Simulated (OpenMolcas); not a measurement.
**Single-point calculation, with input and output: C$_{2}$H$_{4}$AlCl (part 1 of 3)**

C$_{2}$H$_{4}$AlCl, SMILES C=[CH][AlH][Cl], computed with CASSCF/ANO-RCC-VDZP, DKH2 (OpenMolcas 26.06).

The geometry comes from this level: PBE0-D4/def2-TZVP.

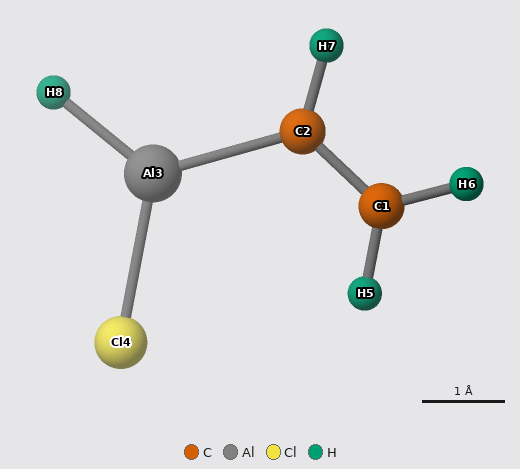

*The input geometry (ball-and-stick view, seen at a tilt; atoms are numbered from 1 in the order of the input). Sticks mark near contacts.*

Bond lengths as drawn: Al–C 1.93 Å, Al–Cl 2.10 Å, Al–H 1.58 Å, C–C 1.34 Å and C–H 1.09 Å.

The input:
```
* C2H4AlCl CASSCF
&GATEWAY
Coord=struct.xyz
Basis=ANO-RCC-MB
Group=NoSym
&SEWARD
&RASSCF
FileOrb=$CurrDir/step1.LocOrb
Alter=2
1 19 23
1 24 25
Spin=1
Nactel=2 0 0
Inactive=22
Ras2=2
OrbListing=Nothing
>>> COPY $Project.RunFile RUNFIL1
>>> COPY $Project.RasOrb INPORB
&GATEWAY
Coord=struct.xyz
Basis=ANO-RCC-VDZP
Group=NoSym
RICD
&SEWARD
>>> COPY $Project.RunFile RUNFIL2
&EXPBAS
&RASSCF
FileOrb=$Project.ExpOrb
Spin=1
Nactel=2 0 0
Inactive=22
Ras2=2
OrbListing=Nothing
OrbAppear=Compact
```

File struct.xyz:
```
8

C     -0.360500     1.303800    -0.310600
C      0.455600     0.478900     0.350300
Al     0.279600    -1.437300     0.212700
Cl    -1.264200    -2.156100    -1.022900
H     -1.156200     0.930300    -0.951000
H     -0.276800     2.387000    -0.246600
H      1.226800     0.936000     0.970800
H      1.187800    -2.499800     0.941600
```

Machine: 1 thread of Intel Xeon (Granite Rapids), 64 GiB of memory available, shared host.

Command:
```bash
export MOLCAS_MEM=1860
pymolcas step2.input > step2.log
```

What the program printed:
```
--- Start Module: gateway ---

                                              &GATEWAY

                       available to each process: 1.9 GB of memory, 1 thread

++    Symmetry information:
      ---------------------

                    Character Table for C1

                             E
                    a        1  x, y, xy, Rz, z, xz, Ry, yz, Rx, I
--

++    Basis set information:
      ----------------------

      Basis set label: C.ANO-RCC...2S1P.

      Electronic valence basis set:
      ------------------
      Associated Effective Charge   6.000000 au
      Associated Actual Charge      6.000000 au
      Nuclear Model: Point charge

      Shell  nPrim  nBasis  Cartesian Spherical Contaminant
         s      14       2        X
         p       9       1        X

      Basis set label: AL.ANO-RCC...3S2P.

      Electronic valence basis set:
      ------------------
      Associated Effective Charge  13.000000 au
      Associated Actual Charge     13.000000 au
      Nuclear Model: Point charge

      Shell  nPrim  nBasis  Cartesian Spherical Contaminant
         s      17       3        X
         p      12       2        X

      Basis set label: CL.ANO-RCC...3S2P.

      Electronic valence basis set:
      ------------------
      Associated Effective Charge  17.000000 au
      Associated Actual Charge     17.000000 au
      Nuclear Model: Point charge

      Shell  nPrim  nBasis  Cartesian Spherical Contaminant
         s      17       3        X
         p      12       2        X

      Basis set label: H.ANO-RCC...1S.

      Electronic valence basis set:
      ------------------
      Associated Effective Charge   1.000000 au
      Associated Actual Charge      1.000000 au
      Nuclear Model: Point charge

      Shell  nPrim  nBasis  Cartesian Spherical Contaminant
         s       8       1        X
--

++    Molecular structure info:
      -------------------------

                    ************************************************
                    **** Cartesian Coordinates / bohr, angstrom ****
                    ************************************************

     Center  Label                x              y              z                     x              y              z
        1      C1              -0.681246       2.463825      -0.586949             -0.360500       1.303800      -0.310600
        2      C2               0.860959       0.904990       0.661971              0.455600       0.478900       0.350300
        3      AL3              0.528367      -2.716103       0.401945              0.279600      -1.437300       0.212700
        4      CL4             -2.388992      -4.074439      -1.933001             -1.264200      -2.156100      -1.022900
        5      H5              -2.184901       1.758012      -1.797130             -1.156200       0.930300      -0.951000
        6      H6              -0.523076       4.510776      -0.466006             -0.276800       2.387000      -0.246600
        7      H7               2.318316       1.768784       1.834546              1.226800       0.936000       0.970800
        8      H8               2.244617      -4.723937       1.779366              1.187800      -2.499800       0.941600

                    ***************************************
                    *    InterNuclear Distances / bohr    *
                    ***************************************

               1 C1            2 C2            3 AL3           4 CL4           5 H5            6 H6
    1 C1       0.000000
    2 C2       2.523522        0.000000
    3 AL3      5.410428        3.645620        0.000000
    4 CL4      6.890366        6.487740        3.975931        0.000000
    5 H5       2.055161        4.006506        5.675867        5.837602        0.000000
    6 H6       2.056612        4.023628        7.354363        8.907279        3.480124        0.000000
    7 H7       3.917154        2.060330        5.036911        8.396214        5.785166        4.569964
    8 H8       8.113202        5.903211        2.978959        5.972759        8.627144        9.898574

               7 H7            8 H8
    7 H7       0.000000
    8 H8       6.493374        0.000000

                    *******************************************
                    *    InterNuclear Distances / angstrom    *
                    *******************************************

               1 C1            2 C2            3 AL3           4 CL4           5 H5            6 H6
    1 C1       0.000000
    2 C2       1.335391        0.000000
    3 AL3      2.863075        1.929179        0.000000
    4 CL4      3.646224        3.433164        2.103972        0.000000
    5 H5       1.087544        2.120152        3.003539        3.089126        0.000000
    6 H6       1.088312        2.129212        3.891762        4.713529        1.841602        0.000000
    7 H7       2.072869        1.090280        2.665419        4.443085        3.061378        2.418321
    8 H8       4.293322        3.123845        1.576397        3.160648        4.565288        5.238100

               7 H7            8 H8
    7 H7       0.000000
    8 H8       3.436145        0.000000

                    **************************************
                    *    Valence Bond Angles / degree    *
                    **************************************
                          Atom centers                 Phi
                      2 C2       1 C1       5 H5       121.76
                      2 C2       1 C1       6 H6       122.60
                      5 H5       1 C1       6 H6       115.64
                      1 C1       2 C2       7 H7       117.06

           ***************************************************************
           *              Valence Dihedral Angles / degree               *
           ***************************************************************
                    Atom centers                       Phi1     Phi2     Theta
           5 H5       1 C1       2 C2       7 H7        121.76   117.06  -179.99
           6 H6       1 C1       2 C2       7 H7        122.60   117.06    -0.00
--

            Nuclear Potential Energy            172.95767040 au

--- Stop Module: gateway /rc=_RC_ALL_IS_WELL_ ---

--- Start Module: seward ---

                                              &SEWARD

                       available to each process: 1.9 GB of memory, 1 thread

               SEWARD will generate:
                  Multipole Moment integrals up to order  2
                  Kinetic Energy integrals
                  Nuclear Attraction integrals (point charge)
                  One-Electron Hamiltonian integrals
                  Velocity integrals
                  Relativistic Douglas-Kroll-Hess integrals:
                    - Parametrization         : EXP
                    - DKH order of Hamiltonian: 2
                    - DKH order of Properties : 0
                         - multipole moment operators
                         - electric potential operators
                         - contact operators
                  Orbital angular momentum around ( -0.7252  -1.9115  -0.6055 )
                  Velocity quadrupole around ( -0.7252  -1.9115  -0.6055 )
                  Atomic mean-field integrals
                  Two-Electron Repulsion integrals

                   Integrals are discarded if absolute value <: 1.00E-14
                   Integral cutoff threshold is set to       <: 1.00E-16

            Nuclear Potential Energy            172.95767040 au

      Basis set specifications :
      Symmetry species         a
      Basis functions           32

--- Stop Module: seward /rc=_RC_ALL_IS_WELL_ ---
--- Module seward spent 1 second ---

--- Start Module: rasscf ---

                                              &RASSCF

                       available to each process: 1.9 GB of memory, 1 thread

      Header of the ONEINT file:
      --------------------------

      OrdInt status: non-squared

      Cartesian coordinates in angstrom:
      -----------------------------------------------------
      No.  Label        X            Y            Z
      -----------------------------------------------------
       1   C1        -0.36050000   1.30380000  -0.31060000
       2   C2         0.45560000   0.47890000   0.35030000
       3   AL3        0.27960000  -1.43730000   0.21270000
       4   CL4       -1.26420000  -2.15610000  -1.02290000
       5   H5        -1.15620000   0.93030000  -0.95100000
       6   H6        -0.27680000   2.38700000  -0.24660000
       7   H7         1.22680000   0.93600000   0.97080000
       8   H8         1.18780000  -2.49980000   0.94160000
      -----------------------------------------------------
      Nuclear repulsion energy =  172.95767040

++    Wave function specifications:
      -----------------------------

      Number of closed shell electrons          44
      Number of electrons in active shells       2
      Max number of holes in RAS1 space          0
      Max nr of electrons in RAS3 space          0
      Number of inactive orbitals               22
      Number of active orbitals                  2
      Number of secondary orbitals               8
      Spin quantum number                      0.0
      State symmetry                             1
--

++    Orbital specifications:
      -----------------------

      Symmetry species                           1
                                                 a
      Frozen orbitals                            0
      Inactive orbitals                         22
      Active orbitals                            2
      RAS1 orbitals                              0
      RAS2 orbitals                              2
      RAS3 orbitals                              0
      Secondary orbitals                         8
      Deleted orbitals                           0
      Number of basis functions                 32
--

++    CI expansion specifications:
      ----------------------------

      Number of CSFs                             3
      Number of spin combinations                3
      Number of determinants                     4
      Number of root(s) required                 1
      Root chosen for geometry opt.              1
      CI root used                               1

      highest root included in the CI            1
      max. size of the explicit Hamiltonian      3
--

++    Optimization specifications:
      ----------------------------

      RASSCF algorithm: Conventional
      Maximum number of macro iterations       200
      Maximum number of SX iterations          100
      Threshold for RASSCF energy            1.000E-08
      Threshold for max MO rotation          1.000E-01
      Threshold for max BLB element          1.000E-04
      Level shift parameter                  5.000E-01
      Make Quasi-Newton update
--

      The MO-coefficients are taken from the file:
      step1.LocOrb
      Title:Localised orbitals

      Total molecular charge    0.00

      Molecular orbitals exchanged:
        In symmetry  1 :  19  23
        In symmetry  1 :  24  25

      ************************************************************************************************************************
      *                                            Wave function control section                                             *
      ************************************************************************************************************************

                                         RASSCF iterations: Energy and convergence statistics
                                         ----------------------------------------------------

          iter iter root      energy       change     param      element    value   shift minimum  type update hh:mm:ss
 Nr of preliminary CI iterations:   1
        1   1    8    1  -781.25424471    0.00E+00   2.05E-01*  24  28 1  1.96E-03*  0.01   0.00    SX    NO    0:00:00
        2   1    8    1  -781.25558524   -1.34E-03*  5.58E-02   23  28 1 -2.28E-03*  0.01   0.00    SX    NO    0:00:00
        3   1    7    1  -781.25572360   -1.38E-04*  2.85E-02   13  24 1 -1.80E-03*  0.01   0.00    SX    NO    0:00:00
        4   1    7    1  -781.25575936   -3.58E-05*  1.42E-02   13  24 1 -1.21E-03*  0.01   0.00    SX    NO    0:00:00
        5   1    7    1  -781.25576872   -9.36E-06*  1.15E-02   13  24 1 -6.73E-04*  0.01   1.83    LS   YES    0:00:00
        6   1    6    1  -781.25577186   -3.15E-06*  3.07E-03   14  32 1 -2.67E-04*  0.01   1.23    QN   YES    0:00:00
        7   1    6    1  -781.25577217   -3.05E-07* -7.36E-04   14  32 1  1.75E-04*  0.01   0.90    QN   YES    0:00:00
        8   1    5    1  -781.25577221   -4.25E-08*  5.52E-04   21  25 1  3.92E-05   0.01   1.14    QN   YES    0:00:00
        9   1    5    1  -781.25577222   -1.18E-08*  2.68E-04   14  32 1 -2.23E-05   0.01   1.26    QN   YES    0:00:00
       10   1    4    1  -781.25577222   -2.47E-09   1.50E-04   21  25 1 -4.56E-06   0.01   1.31    QN   YES    0:00:00
      Convergence after 10 iterations
       11   1    4    1  -781.25577223   -5.10E-10   1.50E-04   21  25 1 -5.04E-06   0.01   1.31    QN   YES    0:00:00

      ************************************************************************************************************************
                                                      Wave function printout:
                       occupation of active orbitals, and spin coupling of open shells (u,d: Spin up or down)
      ************************************************************************************************************************

      Note: transformation to natural orbitals
      has been made, which may change the order of the CSFs.

      printout of CI-coefficients larger than  0.05 for root  1
      energy=    -781.255772
      conf/sym  11     Coeff  Weight
             1  20   0.99766 0.99533
             3  02  -0.06833 0.00467

      Natural orbitals and occupation numbers for root  1
      sym 1:   1.990661   0.009339

      ************************************************************************************************************************
      *                                                    Final results                                                     *
      ************************************************************************************************************************

++    Final optimization conditions:
      ------------------------------

      Average CI energy                            -781.25577223
      RASSCF energy for state  1                   -781.25577223
      Super-CI energy                                -0.00000000
      RASSCF energy change                           -0.00000000
      Max change in MO coefficients               1.376E-04
      Max non-diagonal density matrix element     1.500E-04
      Maximum BLB matrix element                 -5.045E-06
      (orbital pair  21,  25 in symmetry   1)
      Norm of electronic gradient            7.643E-06
--

      Final state energy(ies):
      ------------------------

::    RASSCF root number  1 Total energy:   -781.25577223
      Von Neumann Entropy (Root   1) =  0.04288

      Mulliken population analysis for root number:  1
      -----------------------------------------------

++    Molecular charges:
      ------------------

      Mulliken charges per centre
      ---------------------------

                C1      C2      AL3     CL4     H5      H6      H7      H8
      Total    6.3141  6.4902 12.0265 17.4786  0.8463  0.8436  0.8643  1.1364

      N-E     -0.3141 -0.4902  0.9735 -0.4786  0.1537  0.1564  0.1357 -0.1364

      Total electronic charge=   46.000000

      Total            charge=   -0.000000
--

      Expectation values of various properties for root number:  1
      -----------------------------------------------------------

++    Molecular properties:
      ---------------------

      Charge (e):
                      =   -0.0000
      Dipole Moment (debye):
      Origin of the operator (angstrom)=   -0.3838   -1.0115   -0.3204
                   X=  1.5889E+00               Y=  1.4890E+00               Z=  1.2695E+00           Total=  2.5205E+00
      Quadrupole Moment (debye*angstrom):
      Origin of the operator (angstrom)=   -0.3838   -1.0115   -0.3204
                  XX= -4.3611E+01              XY= -1.0773E+00              XZ= -2.9191E+00              YY= -4.5675E+01
                  YZ= -8.5771E-01              ZZ= -4.2284E+01
      In traceless form (debye*angstrom)
                  XX=  3.6860E-01              XY= -1.6160E+00              XZ= -4.3786E+00              YY= -2.7276E+00
                  YZ= -1.2866E+00              ZZ=  2.3590E+00
--

      LoProp population analysis for root number:  1
      -----------------------------------------------

++    LoProp analysis:
      ----------------

++    Static properties:
      ------------------

      LoProp Charges per center

                   C1       C2       AL3      CL4      H5       H6       H7       H8
      Nuclear      6.0000   6.0000  13.0000  17.0000   1.0000   1.0000   1.0000   1.0000
      Electronic  -6.1789  -6.3398 -12.3723 -17.2987  -0.8972  -0.8995  -0.9018  -1.1119

      Total       -0.1789  -0.3398   0.6277  -0.2987   0.1028   0.1005   0.0982  -0.1119
--
```

The OpenMolcas run behind this (8 atoms in its input) took 6.9 s of wall time on one thread of Intel Xeon 6975P-C (Granite Rapids). The machine was shared with other jobs, which can slow a run.
